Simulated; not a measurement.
## Molecular dynamics of BNH$_{4}$ClF (part 1 of 3)

System: BNH$_{4}$ClF.
Method: RKS PBE0/def2-SVP.

It belongs to a series of runs on one base structure; here: dynamics from the highest image of the converged band. Figures and captions count atoms from 1; the log counts them from 0 in places.

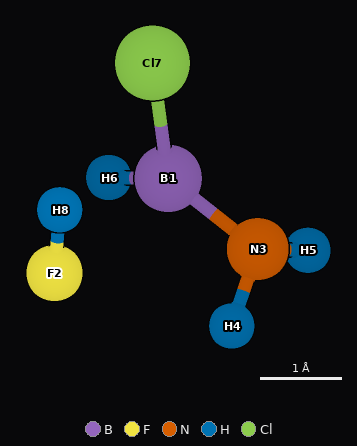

Fig. 1: The starting structure (ball-and-stick view, seen at a tilt; atoms are numbered from 1 in the order of the input). Bond lengths as drawn: B–Cl 1.81 Å, B–H 1.21 Å, B–N 1.44 Å, F–H 0.93 Å and H–N 1.02 Å.

## Input
```yaml
crystal:
  periodic: [false, false, false]
  atoms:
    - { symbol: B, position_ang: [0.135637, 0.711397, -0.326556] }
    - { symbol: F, position_ang: [0.111418, -0.39606, 1.692401] }
    - { symbol: "N", position_ang: [1.462134, 0.257974, -0.666852] }
    - { symbol: H, position_ang: [1.617864, -0.685269, -0.311936] }
    - { symbol: H, position_ang: [1.575823, 0.197142, -1.678905] }
    - { symbol: H, position_ang: [-0.91812, 0.268489, -0.716602] }
    - { symbol: Cl, position_ang: [-0.033316, 2.277321, 0.556974] }
    - { symbol: H, position_ang: [0.110161, 0.483305, 2.003076] }
basis:
  gaussian: { orbitals: def2-SVP }
hamiltonian:
  xc: pbe0
md:
  timestep: 0.5
  n_steps: 200
  ensemble: nve
  temperature: 300.0
  initial_velocities: maxwell_boltzmann
  seed: 2937
```

Launched with:
```bash
dft run input.yaml --threads 1 --pin off --max-ram 2048MiB --backend cpu --events-out ev --progress --plain --runs-dir out
```

## Output
```
Engine: dft, aarch64-unknown-linux-gnu
Functional definition: PBE0
  parameter a = 0.25
  parameter kappa = 0.804
  parameter beta = 0.06672455060314922
  exchange = (1 - a)*pbe_x(kappa = kappa, mu = beta*pi^2/3) + a*exact_x
  correlation = pbe_c(beta = beta)
856 factors; integrals over basis functions are off by at most 3.6e-4 eV
mean field evaluation 1: about -17450.0551 eV, gradient 5.2e1 eV
mean field evaluation 2: about -17446.1142 eV, gradient 6.7e1 eV
mean field evaluation 4: about -17455.2029 eV, gradient 1.0e0 eV
mean field evaluation 8: about -17455.2443 eV, gradient 4.7e-2 eV
mean field -17455.24434754 eV, -641.4683981825 hartree, gradient 1.4e-5 eV, S^2 0.000000; 0 other end points of the search recorded, 0 dependent functions left out
the calculation of the forces begins
reference -17455.24436898 eV, -641.4683989704 hartree; 21, 21 occupied and 59, 59 virtual orbitals, 856 factors
md step     0: t =     0.00 fs  T =   300.0 K  F+E_penalty+E_count = -17455.24434754 eV  E_kin = 0.232668 eV  conserved = -17455.01167954 eV  (25 SCF iters)
these checks for a lower state are left out or cut short: starts, cluster_reference, orbital_swaps, neighbouring_geometries, increment
856 factors; integrals over basis functions are off by at most 3.4e-4 eV
mean field evaluation 16: about -17455.1971 eV, gradient 1.1e0 eV
mean field -17455.23883273 eV, -641.4681955170 hartree, gradient 7.1e-6 eV, S^2 0.000000; 0 other end points of the search recorded, 0 dependent functions left out
the calculation of the forces begins
reference -17455.23885411 eV, -641.4681963028 hartree; 21, 21 occupied and 59, 59 virtual orbitals, 856 factors
md step     1: t =     0.50 fs  T =   293.0 K  F+E_penalty+E_count = -17455.23883273 eV  E_kin = 0.227246 eV  conserved = -17455.01158699 eV  (30 SCF iters)
[... from here on the SCF iterations and repeated set-up lines of each step are left out, up to the last step ...]
md step     2: t =     1.00 fs  T =   274.3 K  F+E_penalty+E_count = -17455.22398043 eV  E_kin = 0.212697 eV  conserved = -17455.01128294 eV  (31 SCF iters)
md step     3: t =     1.50 fs  T =   249.8 K  F+E_penalty+E_count = -17455.20459925 eV  E_kin = 0.193700 eV  conserved = -17455.01089971 eV  (32 SCF iters)
md step     4: t =     2.00 fs  T =   227.0 K  F+E_penalty+E_count = -17455.18666659 eV  E_kin = 0.176047 eV  conserved = -17455.01061995 eV  (31 SCF iters)
md step     5: t =     2.50 fs  T =   211.4 K  F+E_penalty+E_count = -17455.17453555 eV  E_kin = 0.163962 eV  conserved = -17455.01057387 eV  (25 SCF iters)
md step     6: t =     3.00 fs  T =   204.0 K  F+E_penalty+E_count = -17455.16895988 eV  E_kin = 0.158201 eV  conserved = -17455.01075859 eV  (25 SCF iters)
md step     7: t =     3.50 fs  T =   201.2 K  F+E_penalty+E_count = -17455.16712678 eV  E_kin = 0.156081 eV  conserved = -17455.01104608 eV  (32 SCF iters)
md step     8: t =     4.00 fs  T =   197.7 K  F+E_penalty+E_count = -17455.16458834 eV  E_kin = 0.153319 eV  conserved = -17455.01126955 eV  (30 SCF iters)
md step     9: t =     4.50 fs  T =   188.9 K  F+E_penalty+E_count = -17455.15782527 eV  E_kin = 0.146511 eV  conserved = -17455.01131442 eV  (30 SCF iters)
md step    10: t =     5.00 fs  T =   173.9 K  F+E_penalty+E_count = -17455.14605555 eV  E_kin = 0.134894 eV  conserved = -17455.01116109 eV  (31 SCF iters)
md step    11: t =     5.50 fs  T =   155.6 K  F+E_penalty+E_count = -17455.13157578 eV  E_kin = 0.120694 eV  conserved = -17455.01088183 eV  (32 SCF iters)
md step    12: t =     6.00 fs  T =   139.3 K  F+E_penalty+E_count = -17455.11866155 eV  E_kin = 0.108057 eV  conserved = -17455.01060410 eV  (25 SCF iters)
md step    13: t =     6.50 fs  T =   130.4 K  F+E_penalty+E_count = -17455.11158910 eV  E_kin = 0.101135 eV  conserved = -17455.01045401 eV  (24 SCF iters)
md step    14: t =     7.00 fs  T =   131.8 K  F+E_penalty+E_count = -17455.11267950 eV  E_kin = 0.102183 eV  conserved = -17455.01049610 eV  (25 SCF iters)
md step    15: t =     7.50 fs  T =   142.6 K  F+E_penalty+E_count = -17455.12129005 eV  E_kin = 0.110585 eV  conserved = -17455.01070520 eV  (25 SCF iters)
md step    16: t =     8.00 fs  T =   158.8 K  F+E_penalty+E_count = -17455.13418078 eV  E_kin = 0.123192 eV  conserved = -17455.01098920 eV  (32 SCF iters)
md step    17: t =     8.50 fs  T =   175.0 K  F+E_penalty+E_count = -17455.14693320 eV  E_kin = 0.135695 eV  conserved = -17455.01123783 eV  (26 SCF iters)
md step    18: t =     9.00 fs  T =   186.1 K  F+E_penalty+E_count = -17455.15568076 eV  E_kin = 0.144318 eV  conserved = -17455.01136309 eV  (30 SCF iters)
md step    19: t =     9.50 fs  T =   189.8 K  F+E_penalty+E_count = -17455.15850434 eV  E_kin = 0.147183 eV  conserved = -17455.01132169 eV  (30 SCF iters)
md step    20: t =    10.00 fs  T =   186.9 K  F+E_penalty+E_count = -17455.15609883 eV  E_kin = 0.144967 eV  conserved = -17455.01113205 eV  (31 SCF iters)
md step    21: t =    10.50 fs  T =   181.2 K  F+E_penalty+E_count = -17455.15143112 eV  E_kin = 0.140545 eV  conserved = -17455.01088602 eV  (30 SCF iters)
md step    22: t =    11.00 fs  T =   177.4 K  F+E_penalty+E_count = -17455.14827114 eV  E_kin = 0.137547 eV  conserved = -17455.01072443 eV  (24 SCF iters)
md step    23: t =    11.50 fs  T =   178.3 K  F+E_penalty+E_count = -17455.14904108 eV  E_kin = 0.138283 eV  conserved = -17455.01075849 eV  (25 SCF iters)
md step    24: t =    12.00 fs  T =   183.3 K  F+E_penalty+E_count = -17455.15317193 eV  E_kin = 0.142188 eV  conserved = -17455.01098371 eV  (30 SCF iters)
md step    25: t =    12.50 fs  T =   188.2 K  F+E_penalty+E_count = -17455.15720971 eV  E_kin = 0.145942 eV  conserved = -17455.01126728 eV  (30 SCF iters)
md step    26: t =    13.00 fs  T =   187.5 K  F+E_penalty+E_count = -17455.15682271 eV  E_kin = 0.145389 eV  conserved = -17455.01143399 eV  (31 SCF iters)
md step    27: t =    13.50 fs  T =   178.0 K  F+E_penalty+E_count = -17455.14944388 eV  E_kin = 0.138062 eV  conserved = -17455.01138148 eV  (30 SCF iters)
md step    28: t =    14.00 fs  T =   160.8 K  F+E_penalty+E_count = -17455.13583606 eV  E_kin = 0.124698 eV  conserved = -17455.01113768 eV  (30 SCF iters)
md step    29: t =    14.50 fs  T =   140.4 K  F+E_penalty+E_count = -17455.11969729 eV  E_kin = 0.108867 eV  conserved = -17455.01083052 eV  (30 SCF iters)
md step    30: t =    15.00 fs  T =   122.7 K  F+E_penalty+E_count = -17455.10574172 eV  E_kin = 0.095141 eV  conserved = -17455.01060051 eV  (25 SCF iters)
md step    31: t =    15.50 fs  T =   112.2 K  F+E_penalty+E_count = -17455.09755323 eV  E_kin = 0.087031 eV  conserved = -17455.01052181 eV  (24 SCF iters)
md step    32: t =    16.00 fs  T =   110.7 K  F+E_penalty+E_count = -17455.09640386 eV  E_kin = 0.085820 eV  conserved = -17455.01058349 eV  (25 SCF iters)
md step    33: t =    16.50 fs  T =   116.9 K  F+E_penalty+E_count = -17455.10136053 eV  E_kin = 0.090634 eV  conserved = -17455.01072698 eV  (25 SCF iters)
md step    34: t =    17.00 fs  T =   128.0 K  F+E_penalty+E_count = -17455.11016089 eV  E_kin = 0.099268 eV  conserved = -17455.01089303 eV  (25 SCF iters)
md step    35: t =    17.50 fs  T =   140.7 K  F+E_penalty+E_count = -17455.12016285 eV  E_kin = 0.109124 eV  conserved = -17455.01103908 eV  (32 SCF iters)
md step    36: t =    18.00 fs  T =   152.1 K  F+E_penalty+E_count = -17455.12906695 eV  E_kin = 0.117936 eV  conserved = -17455.01113127 eV  (27 SCF iters)
md step    37: t =    18.50 fs  T =   160.3 K  F+E_penalty+E_count = -17455.13548232 eV  E_kin = 0.124344 eV  conserved = -17455.01113850 eV  (32 SCF iters)
md step    38: t =    19.00 fs  T =   165.5 K  F+E_penalty+E_count = -17455.13939091 eV  E_kin = 0.128342 eV  conserved = -17455.01104878 eV  (32 SCF iters)
md step    39: t =    19.50 fs  T =   169.4 K  F+E_penalty+E_count = -17455.14226660 eV  E_kin = 0.131369 eV  conserved = -17455.01089807 eV  (32 SCF iters)
md step    40: t =    20.00 fs  T =   175.0 K  F+E_penalty+E_count = -17455.14646222 eV  E_kin = 0.135688 eV  conserved = -17455.01077433 eV  (32 SCF iters)
md step    41: t =    20.50 fs  T =   184.5 K  F+E_penalty+E_count = -17455.15386071 eV  E_kin = 0.143092 eV  conserved = -17455.01076825 eV  (32 SCF iters)
md step    42: t =    21.00 fs  T =   198.1 K  F+E_penalty+E_count = -17455.16454240 eV  E_kin = 0.153645 eV  conserved = -17455.01089769 eV  (32 SCF iters)
md step    43: t =    21.50 fs  T =   213.3 K  F+E_penalty+E_count = -17455.17654576 eV  E_kin = 0.165463 eV  conserved = -17455.01108318 eV  (31 SCF iters)
md step    44: t =    22.00 fs  T =   226.7 K  F+E_penalty+E_count = -17455.18704947 eV  E_kin = 0.175839 eV  conserved = -17455.01121023 eV  (32 SCF iters)
md step    45: t =    22.50 fs  T =   235.8 K  F+E_penalty+E_count = -17455.19406346 eV  E_kin = 0.182842 eV  conserved = -17455.01122156 eV  (31 SCF iters)
md step    46: t =    23.00 fs  T =   240.0 K  F+E_penalty+E_count = -17455.19731177 eV  E_kin = 0.186166 eV  conserved = -17455.01114559 eV  (31 SCF iters)
md step    47: t =    23.50 fs  T =   240.9 K  F+E_penalty+E_count = -17455.19787102 eV  E_kin = 0.186824 eV  conserved = -17455.01104698 eV  (32 SCF iters)
md step    48: t =    24.00 fs  T =   240.2 K  F+E_penalty+E_count = -17455.19724337 eV  E_kin = 0.186279 eV  conserved = -17455.01096464 eV  (32 SCF iters)
md step    49: t =    24.50 fs  T =   239.6 K  F+E_penalty+E_count = -17455.19675396 eV  E_kin = 0.185856 eV  conserved = -17455.01089828 eV  (32 SCF iters)
md step    50: t =    25.00 fs  T =   240.7 K  F+E_penalty+E_count = -17455.19750018 eV  E_kin = 0.186663 eV  conserved = -17455.01083761 eV  (32 SCF iters)
md step    51: t =    25.50 fs  T =   244.6 K  F+E_penalty+E_count = -17455.20046121 eV  E_kin = 0.189671 eV  conserved = -17455.01078998 eV  (32 SCF iters)
md step    52: t =    26.00 fs  T =   252.2 K  F+E_penalty+E_count = -17455.20637602 eV  E_kin = 0.195597 eV  conserved = -17455.01077879 eV  (31 SCF iters)
md step    53: t =    26.50 fs  T =   263.8 K  F+E_penalty+E_count = -17455.21540004 eV  E_kin = 0.204579 eV  conserved = -17455.01082110 eV  (31 SCF iters)
md step    54: t =    27.00 fs  T =   278.4 K  F+E_penalty+E_count = -17455.22685974 eV  E_kin = 0.215952 eV  conserved = -17455.01090726 eV  (25 SCF iters)
md step    55: t =    27.50 fs  T =   294.5 K  F+E_penalty+E_count = -17455.23941648 eV  E_kin = 0.228421 eV  conserved = -17455.01099543 eV  (30 SCF iters)
md step    56: t =    28.00 fs  T =   310.3 K  F+E_penalty+E_count = -17455.25170244 eV  E_kin = 0.240671 eV  conserved = -17455.01103095 eV  (30 SCF iters)
md step    57: t =    28.50 fs  T =   325.1 K  F+E_penalty+E_count = -17455.26313288 eV  E_kin = 0.252150 eV  conserved = -17455.01098320 eV  (31 SCF iters)
md step    58: t =    29.00 fs  T =   339.7 K  F+E_penalty+E_count = -17455.27434516 eV  E_kin = 0.263467 eV  conserved = -17455.01087775 eV  (30 SCF iters)
md step    59: t =    29.50 fs  T =   355.9 K  F+E_penalty+E_count = -17455.28681087 eV  E_kin = 0.276020 eV  conserved = -17455.01079134 eV  (30 SCF iters)
md step    60: t =    30.00 fs  T =   375.1 K  F+E_penalty+E_count = -17455.30172347 eV  E_kin = 0.290924 eV  conserved = -17455.01079984 eV  (30 SCF iters)
md step    61: t =    30.50 fs  T =   397.1 K  F+E_penalty+E_count = -17455.31891601 eV  E_kin = 0.307995 eV  conserved = -17455.01092055 eV  (31 SCF iters)
md step    62: t =    31.00 fs  T =   419.7 K  F+E_penalty+E_count = -17455.33662510 eV  E_kin = 0.325522 eV  conserved = -17455.01110312 eV  (30 SCF iters)
md step    63: t =    31.50 fs  T =   439.6 K  F+E_penalty+E_count = -17455.35223396 eV  E_kin = 0.340964 eV  conserved = -17455.01126998 eV  (31 SCF iters)
md step    64: t =    32.00 fs  T =   454.0 K  F+E_penalty+E_count = -17455.36342653 eV  E_kin = 0.352067 eV  conserved = -17455.01135989 eV  (30 SCF iters)
md step    65: t =    32.50 fs  T =   461.3 K  F+E_penalty+E_count = -17455.36912195 eV  E_kin = 0.357778 eV  conserved = -17455.01134355 eV  (30 SCF iters)
md step    66: t =    33.00 fs  T =   462.5 K  F+E_penalty+E_count = -17455.36992088 eV  E_kin = 0.358697 eV  conserved = -17455.01122415 eV  (30 SCF iters)
md step    67: t =    33.50 fs  T =   460.3 K  F+E_penalty+E_count = -17455.36803385 eV  E_kin = 0.356999 eV  conserved = -17455.01103505 eV  (30 SCF iters)
md step    68: t =    34.00 fs  T =   458.9 K  F+E_penalty+E_count = -17455.36672514 eV  E_kin = 0.355892 eV  conserved = -17455.01083348 eV  (30 SCF iters)
md step    69: t =    34.50 fs  T =   462.5 K  F+E_penalty+E_count = -17455.36938791 eV  E_kin = 0.358704 eV  conserved = -17455.01068401 eV  (30 SCF iters)
md step    70: t =    35.00 fs  T =   474.3 K  F+E_penalty+E_count = -17455.37850938 eV  E_kin = 0.367872 eV  conserved = -17455.01063777 eV  (30 SCF iters)
md step    71: t =    35.50 fs  T =   495.3 K  F+E_penalty+E_count = -17455.39485408 eV  E_kin = 0.384139 eV  conserved = -17455.01071483 eV  (27 SCF iters)
md step    72: t =    36.00 fs  T =   523.8 K  F+E_penalty+E_count = -17455.41714661 eV  E_kin = 0.406253 eV  conserved = -17455.01089409 eV  (30 SCF iters)
md step    73: t =    36.50 fs  T =   556.1 K  F+E_penalty+E_count = -17455.44241437 eV  E_kin = 0.431301 eV  conserved = -17455.01111298 eV  (30 SCF iters)
md step    74: t =    37.00 fs  T =   587.6 K  F+E_penalty+E_count = -17455.46698436 eV  E_kin = 0.455702 eV  conserved = -17455.01128234 eV  (30 SCF iters)
md step    75: t =    37.50 fs  T =   614.5 K  F+E_penalty+E_count = -17455.48788957 eV  E_kin = 0.476570 eV  conserved = -17455.01131971 eV  (30 SCF iters)
md step    76: t =    38.00 fs  T =   635.6 K  F+E_penalty+E_count = -17455.50415263 eV  E_kin = 0.492956 eV  conserved = -17455.01119688 eV  (30 SCF iters)
md step    77: t =    38.50 fs  T =   652.8 K  F+E_penalty+E_count = -17455.51723842 eV  E_kin = 0.506266 eV  conserved = -17455.01097239 eV  (30 SCF iters)
md step    78: t =    39.00 fs  T =   669.8 K  F+E_penalty+E_count = -17455.53021547 eV  E_kin = 0.519443 eV  conserved = -17455.01077256 eV  (30 SCF iters)
md step    79: t =    39.50 fs  T =   690.1 K  F+E_penalty+E_count = -17455.54592527 eV  E_kin = 0.535208 eV  conserved = -17455.01071718 eV  (30 SCF iters)
md step    80: t =    40.00 fs  T =   714.8 K  F+E_penalty+E_count = -17455.56524152 eV  E_kin = 0.554399 eV  conserved = -17455.01084234 eV  (30 SCF iters)
md step    81: t =    40.50 fs  T =   742.0 K  F+E_penalty+E_count = -17455.58652573 eV  E_kin = 0.575441 eV  conserved = -17455.01108501 eV  (30 SCF iters)
md step    82: t =    41.00 fs  T =   767.4 K  F+E_penalty+E_count = -17455.60652054 eV  E_kin = 0.595188 eV  conserved = -17455.01133248 eV  (30 SCF iters)
md step    83: t =    41.50 fs  T =   787.2 K  F+E_penalty+E_count = -17455.62198923 eV  E_kin = 0.610502 eV  conserved = -17455.01148700 eV  (30 SCF iters)
md step    84: t =    42.00 fs  T =   799.0 K  F+E_penalty+E_count = -17455.63115972 eV  E_kin = 0.619657 eV  conserved = -17455.01150284 eV  (30 SCF iters)
md step    85: t =    42.50 fs  T =   803.3 K  F+E_penalty+E_count = -17455.63439816 eV  E_kin = 0.623008 eV  conserved = -17455.01139009 eV  (30 SCF iters)
md step    86: t =    43.00 fs  T =   803.1 K  F+E_penalty+E_count = -17455.63402395 eV  E_kin = 0.622824 eV  conserved = -17455.01119952 eV  (30 SCF iters)
md step    87: t =    43.50 fs  T =   802.6 K  F+E_penalty+E_count = -17455.63348824 eV  E_kin = 0.622489 eV  conserved = -17455.01099927 eV  (30 SCF iters)
md step    88: t =    44.00 fs  T =   806.4 K  F+E_penalty+E_count = -17455.63626629 eV  E_kin = 0.625412 eV  conserved = -17455.01085399 eV  (29 SCF iters)
md step    89: t =    44.50 fs  T =   817.5 K  F+E_penalty+E_count = -17455.64480402 eV  E_kin = 0.633996 eV  conserved = -17455.01080801 eV  (30 SCF iters)
md step    90: t =    45.00 fs  T =   836.7 K  F+E_penalty+E_count = -17455.65979378 eV  E_kin = 0.648920 eV  conserved = -17455.01087401 eV  (26 SCF iters)
md step    91: t =    45.50 fs  T =   862.5 K  F+E_penalty+E_count = -17455.67996631 eV  E_kin = 0.668939 eV  conserved = -17455.01102727 eV  (30 SCF iters)
md step    92: t =    46.00 fs  T =   891.3 K  F+E_penalty+E_count = -17455.70248909 eV  E_kin = 0.691281 eV  conserved = -17455.01120832 eV  (30 SCF iters)
md step    93: t =    46.50 fs  T =   918.8 K  F+E_penalty+E_count = -17455.72392248 eV  E_kin = 0.712583 eV  conserved = -17455.01133916 eV  (30 SCF iters)
md step    94: t =    47.00 fs  T =   941.4 K  F+E_penalty+E_count = -17455.74147400 eV  E_kin = 0.730119 eV  conserved = -17455.01135508 eV  (30 SCF iters)
md step    95: t =    47.50 fs  T =   957.8 K  F+E_penalty+E_count = -17455.75405512 eV  E_kin = 0.742811 eV  conserved = -17455.01124429 eV  (30 SCF iters)
md step    96: t =    48.00 fs  T =   969.0 K  F+E_penalty+E_count = -17455.76255408 eV  E_kin = 0.751486 eV  conserved = -17455.01106834 eV  (30 SCF iters)
md step    97: t =    48.50 fs  T =   977.5 K  F+E_penalty+E_count = -17455.76902835 eV  E_kin = 0.758091 eV  conserved = -17455.01093708 eV  (30 SCF iters)
md step    98: t =    49.00 fs  T =   985.4 K  F+E_penalty+E_count = -17455.77517236 eV  E_kin = 0.764228 eV  conserved = -17455.01094419 eV  (30 SCF iters)
md step    99: t =    49.50 fs  T =   992.7 K  F+E_penalty+E_count = -17455.78097903 eV  E_kin = 0.769873 eV  conserved = -17455.01110644 eV  (30 SCF iters)
md step   100: t =    50.00 fs  T =   996.8 K  F+E_penalty+E_count = -17455.78446415 eV  E_kin = 0.773111 eV  conserved = -17455.01135338 eV  (30 SCF iters)
md step   101: t =    50.50 fs  T =   994.2 K  F+E_penalty+E_count = -17455.78262362 eV  E_kin = 0.771052 eV  conserved = -17455.01157146 eV  (30 SCF iters)
md step   102: t =    51.00 fs  T =   981.7 K  F+E_penalty+E_count = -17455.77301973 eV  E_kin = 0.761354 eV  conserved = -17455.01166589 eV  (30 SCF iters)
md step   103: t =    51.50 fs  T =   958.7 K  F+E_penalty+E_count = -17455.75510971 eV  E_kin = 0.743507 eV  conserved = -17455.01160221 eV  (30 SCF iters)
md step   104: t =    52.00 fs  T =   927.4 K  F+E_penalty+E_count = -17455.73069875 eV  E_kin = 0.719288 eV  conserved = -17455.01141113 eV  (30 SCF iters)
md step   105: t =    52.50 fs  T =   892.6 K  F+E_penalty+E_count = -17455.70341381 eV  E_kin = 0.692245 eV  conserved = -17455.01116844 eV  (30 SCF iters)
md step   106: t =    53.00 fs  T =   859.4 K  F+E_penalty+E_count = -17455.67749769 eV  E_kin = 0.666535 eV  conserved = -17455.01096249 eV  (30 SCF iters)
md step   107: t =    53.50 fs  T =   832.4 K  F+E_penalty+E_count = -17455.65640414 eV  E_kin = 0.645538 eV  conserved = -17455.01086632 eV  (31 SCF iters)
md step   108: t =    54.00 fs  T =   813.2 K  F+E_penalty+E_count = -17455.64163825 eV  E_kin = 0.630721 eV  conserved = -17455.01091761 eV  (27 SCF iters)
```

The PBE0/def2-SVP dynamics run behind this (8 atoms in its input) needed 9.3 min (wall time) on one thread of Arm Neoverse V1, with a peak memory of 0.15 GiB. The host was shared, so the time is rough. The program was a development build.
